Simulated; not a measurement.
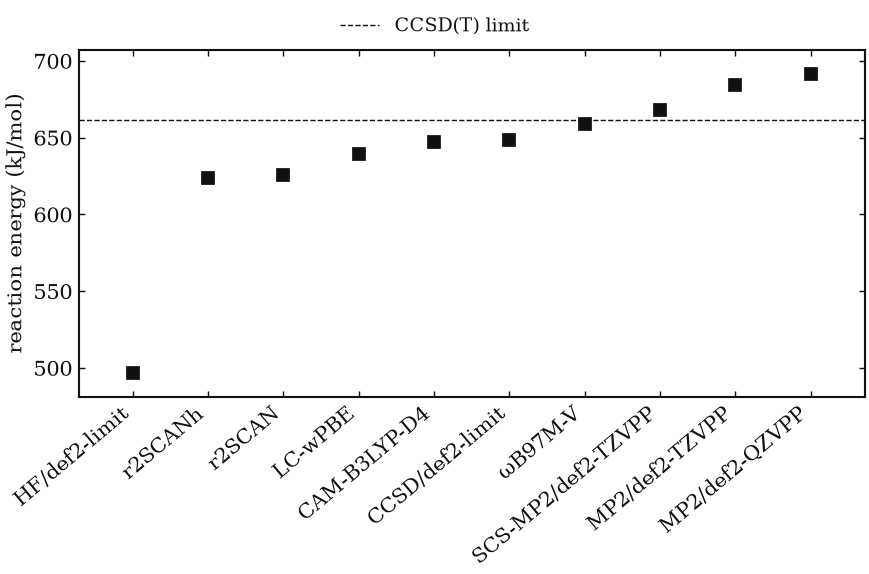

Electronic reaction energy of BGeH₅O (B[O][GeH3]) → BH₂ ([BH2]) [doublet] + GeH₃O ([O][GeH3]) [doublet] (SMILES in brackets) at several levels (functionals in def2-TZVPP unless a basis is named), isolated molecules at PBE0-D4 triple-zeta geometries, minima by their frequencies, no zero-point or thermal terms. The line is frozen-core CCSD(T) at the basis limit (MP2 extrapolated from triple and quadruple zeta, plus CCSD(T) less MP2 in a smaller set). No dispersion term is added to r2SCANh, r2SCAN and LC-wPBE. The distance of SCS-MP2/def2-TZVPP, MP2/def2-TZVPP and MP2/def2-QZVPP to the limit includes basis error. The limit lies 12.6 kJ/mol from CCSD(T)/def2-TZVPP, so the line itself is uncertain by a part of that.

**What do zero-point energy and temperature add?**

Zero-point change −26.7 kJ/mol; at 298.15 K and 1 bar the CCSD(T) limit plus thermal terms gives an enthalpy of reaction of 640.5 and a free energy of 593.3 kJ/mol (harmonic PBE0-D4 modes, ideal gas).

**Give the values.**

```tsv
level	kJ/mol	less CCSD(T) limit
HF/def2-limit	496.4	−165.0
r2SCANh	623.9	−37.5
r2SCAN	625.8	−35.5
LC-wPBE	639.3	−22.0
CAM-B3LYP-D4	647.1	−14.3
CCSD/def2-limit	648.7	−12.7
ωB97M-V	659.1	−2.3
SCS-MP2/def2-TZVPP	667.8	6.4
MP2/def2-TZVPP	684.1	22.8
MP2/def2-QZVPP	691.5	30.2
CCSD(T) limit	661.4	0.0
```

Known limits of this run: no scalar relativity up to krypton; outer-core shells are correlated without core-valence functions, which makes the correlated values less sure.
